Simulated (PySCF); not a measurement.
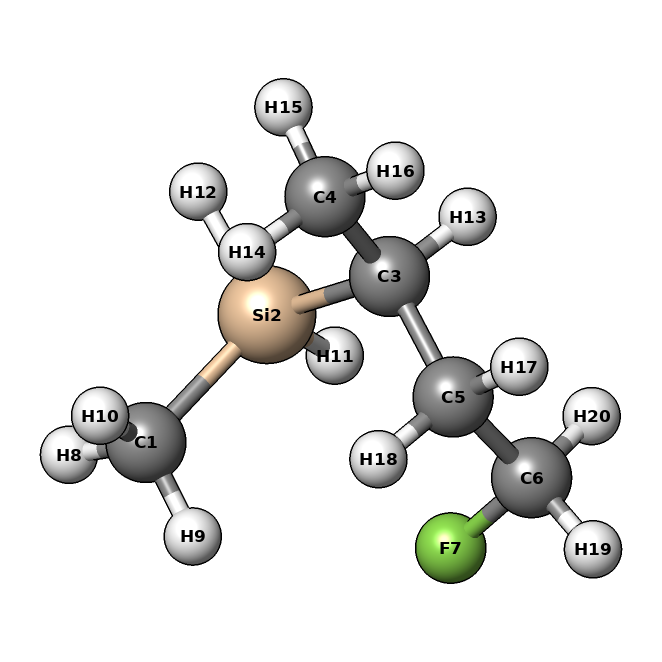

Every bond is drawn as one stick. Computed geometry: GFN2-xTB optimisation. No frequency run is at hand to confirm it as a minimum. Computed with PBE0/pcSseg-1 (PySCF 2.14.0).

List the Mayer bond orders of C1–Si2, Si2–C3, C3–C4, C3–C5, C5–C6, C6–F7 (bonds between heavy atoms, one of each equivalent set).

| bond | Mayer order | length (Å) |
| --- | --- | --- |
| C1–Si2 | 0.96 | 1.896 |
| Si2–C3 | 0.86 | 1.921 |
| C3–C4 | 1.04 | 1.528 |
| C3–C5 | 1.01 | 1.530 |
| C5–C6 | 1.05 | 1.519 |
| C6–F7 | 0.86 | 1.377 |

The geometry is semi-empirical. Around Si such bond lengths and angles can be off by a tenth of an ångström or more and by several degrees, and values that hang on the shape move with them.

Timing: the PBE0/pcSseg-1 NMR shielding run behind this (20 atoms in its input) took 43 s (wall time) on one thread of Arm Neoverse V1, with a peak memory of 0.86 GiB. The host was shared with other jobs, which can slow a run.
